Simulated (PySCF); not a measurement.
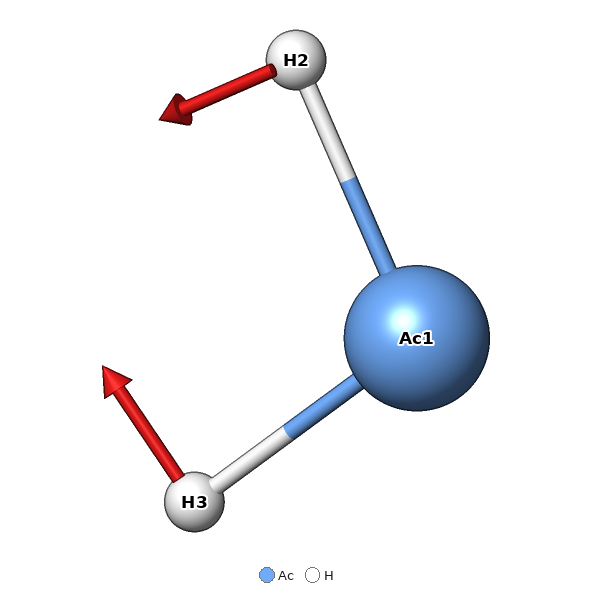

The arrows show one normal mode. The species has charge +1 and is a spin singlet. Harmonic vibrations computed with RKS-based PBE0, Ac Stuttgart RSC 1997 with ECP60, H def2-TZVP; scalar-relativistic core potentials; density fitting (PySCF 2.14.0) at a stationary point of the same level.

Q: What kind of motion is it?

A: Mostly H–Ac–H bending.

Q: At what wavenumber does it lie?

A: 455 cm⁻¹, symmetry a1 in C2v, infrared intensity 77 km/mol; it is mode 1 of 3 counted from the lowest.

The search tried a few shapes and spins; others may lie lower.

Timing: the PySCF run behind this (3 atoms in its input) needed 31 s (wall time) on 4 threads (processor not recorded).
